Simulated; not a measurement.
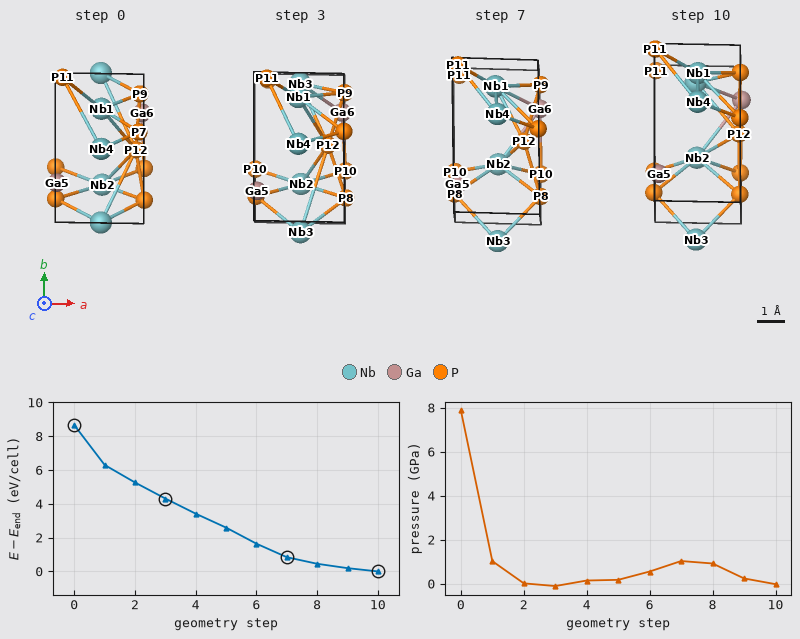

Frames of a relaxation of solid Nb₂GaP₃ (a generated structure, set up in P1) (coarse preliminary run), marked on the history of the run. Style: ball-and-stick. Shown: the cell of the calculation, along the c axis.

Level of theory: DFT PBE, scalar-relativistic, plane waves, PAW. Settings: plane-wave cutoff 420 eV; k-point mesh 6 × 4 × 2; occupations gaussian; smearing width 0.2 eV; no spin polarisation; cell and atoms relaxed; force threshold 0.025 eV/Å; at most 60 steps.

What happens along the run?

Answer. The run was cut off at its time limit before the relaxation converged, so the last structure is only a point on the way. The largest move relative to the cell is that of Nb3, 1.15 Å along [−1 −3 −1]. Largest moves by element: Nb 1.15 Å, Ga 0.41 Å, P 0.39 Å. Cell: a 3.375 → 3.273 Å (−3.0 %), b 5.837 → 6.044 Å (+3.5 %), c 11.620 → 11.011 Å (−5.2 %), α 103.0° → 93.7°, β 89.8° → 90.2°, γ 90.9° → 91.2°. Volume −2.6 %. Near-neighbour distances that change, for instance: Nb2–Nb3 4.633 → 3.203 Å, Nb3–P12 3.165 → 4.357 Å, Nb1–P12 3.264 → 4.284 Å, Nb3–P12 (another image) 3.559 → 2.553 Å. New bonds form: Nb1–Ga5 (3.35 → 2.65 Å), Nb3–Ga6 (3.39 → 2.78 Å), Nb4–Ga6 (3.59 → 2.83 Å), Nb4–Ga6 (3.73 → 2.84 Å). Among the angles between lasting bonds that change: P7–Nb4–P10 178.1° → 120.7°, Nb2–P10–Nb4 177.5° → 121.6°, Nb2–P10–Nb4 177.1° → 121.2°. The space group stays P1 (No. 1). After 10 geometry steps the energy has fallen by 8.660 eV per cell of the calculation. Largest force component: 5.2 eV/Å at the start, 0.46 eV/Å at the end. The pressure goes from 7.88 to −0.02 GPa. From step 0 to 3: Nb1 moves most (0.51 Å), volume +0.8 %, energy −4.346 eV per cell of the calculation. From step 3 to 7: Nb4 moves most (0.77 Å), volume −4.0 %, energy −3.472 eV per cell of the calculation. From step 7 to 10: P12 moves most (0.56 Å), volume +0.7 %, energy −0.843 eV per cell of the calculation.

Time and hardware: the PBE cell relaxation behind this (12 atoms in its input) was stopped at its time limit after 9.6 min of wall time on one thread of Arm Neoverse V1, with a peak memory of 0.6 GiB. The command was `dft run input.yaml --threads 1 --pin off --max-ram 2560MiB --backend cpu --events-out ev --progress --plain --runs-dir out`. The host was shared with other jobs. The program was a development build.
